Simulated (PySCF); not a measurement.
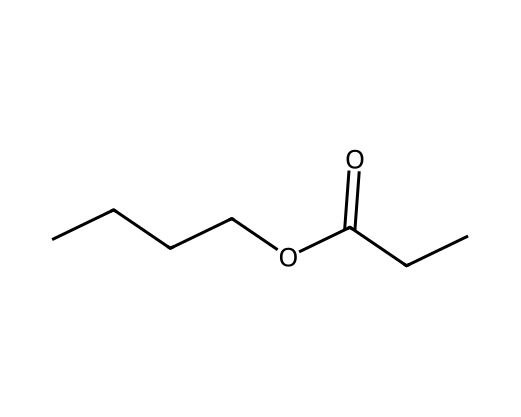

The drawing above gives the connectivity. The computed structure is the end point of a PBE0-D3(BJ)/def2-SVP optimisation. No frequency run is at hand to confirm it as a minimum.

What does the molecule look like in three dimensions?

It has 23 atoms: 7 carbon, 14 hydrogen and 2 oxygen (C7H14O2). As SMILES it reads `CCCCOC(=O)CC`. It has no ring. Among its groups: ester. The point group is C1. Coordination: 6 C tetrahedral; 1 O bent; 1 C trigonal planar.

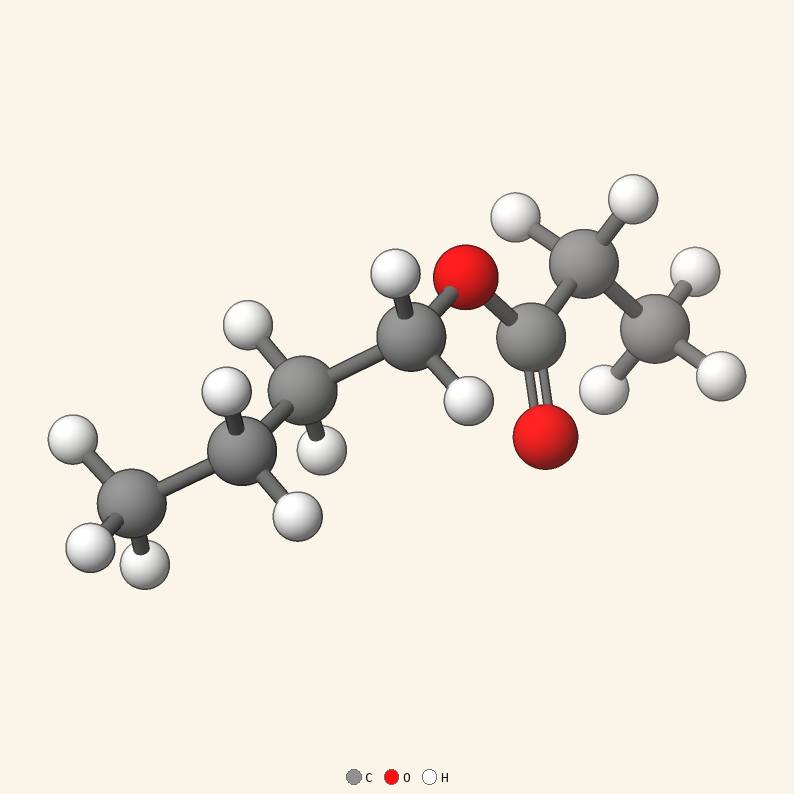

The PBE0-D3(BJ)/def2-SVP geometry optimisation behind this (23 atoms in its input) took 12 min of wall time on one thread (processor not recorded).
